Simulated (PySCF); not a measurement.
C7H5F2N

The calculation's input:

```
{"job": {"kind": "uv", "xc": "PBE0", "basis": "def2-SVPD", "nstates": 6, "ntriplets": 2}, "charge": 0, "multiplicity": 1}
C      2.404457    -1.864505     0.134157
C      1.593193    -1.051495    -0.204316
C      0.622853    -0.074039    -0.584073
C      0.201258     0.994190     0.412875
C      0.767861     0.991549     1.716562
N      1.224003     0.986637     2.765279
C     -0.745821    -0.122044     0.037706
C     -1.955029     0.201182    -0.802469
F     -1.669572     1.140148    -1.737423
F     -2.948761     0.718897    -0.038499
H      3.121423    -2.575756     0.416787
H      0.686905     0.243077    -1.619524
H     -0.005649     1.984590     0.022696
H     -0.939585    -0.884306     0.783165
H     -2.361950    -0.680135    -1.324836
```

Run with:

```sh
OMP_NUM_THREADS=1 python probes_run.py task.json out
```

Geometry: GFN2-xTB.

The calculation used PBE0/def2-SVPD, SCF density, gas phase (PySCF).

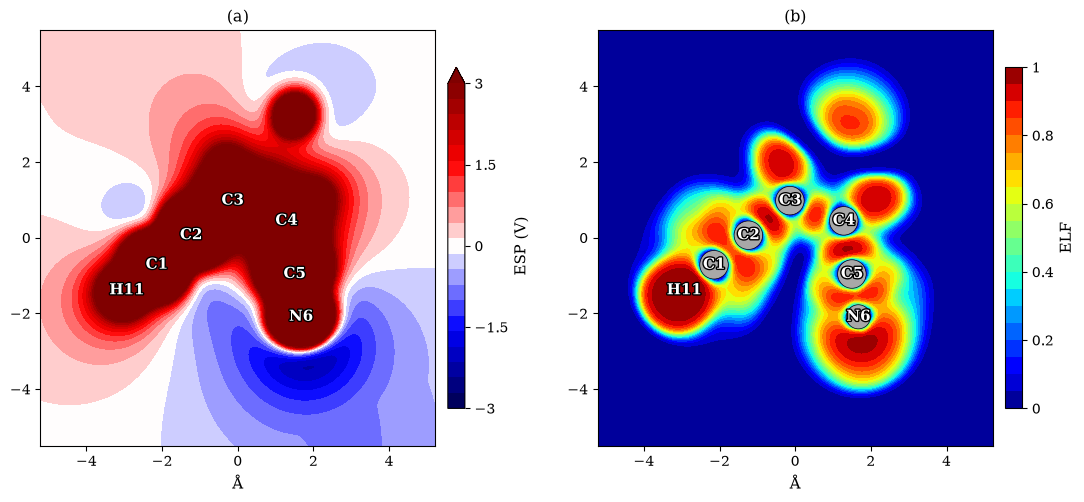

Figure 1. (a) electrostatic potential; (b) ELF on the plane of atoms C3, C4 and C5. Grey discs cover the atomic cores in the ELF map.

Interpret the plot.

Answer.
- Atoms in the plane: C, N and H.
- C–N (1.14 Å): the ELF peaks at about 0.85 between the atoms; a multiple bond.
- C–C (1.20 Å): the ELF peaks at about 0.80 between the atoms (a short, multiple covalent bond).
- C–H (1.05 Å): the ELF climbs to about 1 towards the hydrogen, as it does in any bond to H; a covalent bond by its length.
- The ELF also peaks beside N6 and F9, away from the bonds: lone-pair regions.
- In this plane, outside the dense part of the molecule, the potential is most negative (−2.2 V) near N6.

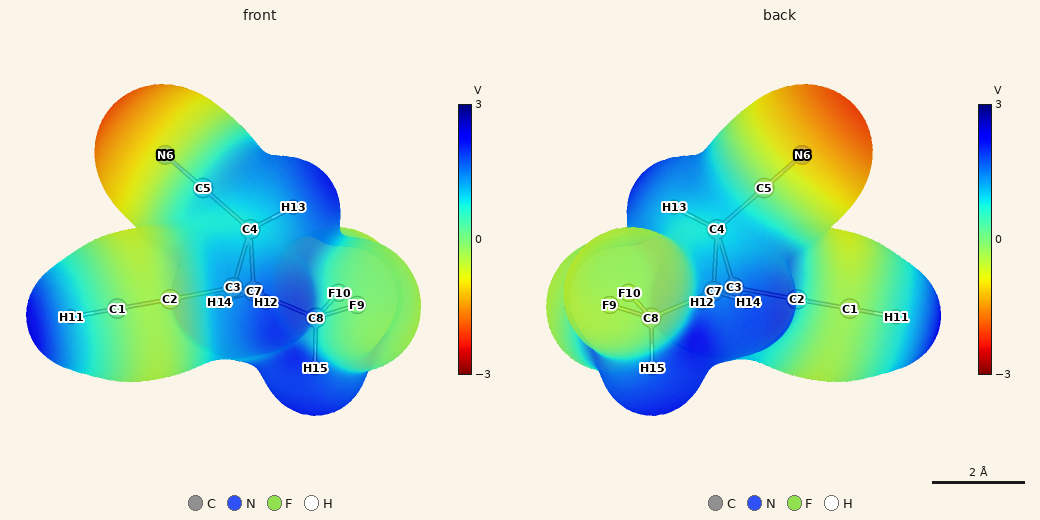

Figure 2. The electrostatic potential painted on the density surface at 0.004 e/bohr³, seen from the front and from behind; red is negative and blue positive.

Which sites attract a positive test charge, and which a negative one?

Answer. A positive charge is drawn to the negative regions and a negative charge to the positive ones. The most negative region (about −2.0 V, or −46 kcal/mol for a unit charge) lies over N6, the most positive (about +2.3 V, or +53 kcal/mol for a unit charge) over C8 and H11. N6 is a likely acceptor of a hydrogen bond.

How polar is the molecule by this calculation?

Answer. Its dipole moment is 3.84 D.

The TDDFT PBE0/def2-SVPD run behind this (15 atoms in its input) took 2.6 min (wall time) on one thread (processor not recorded).
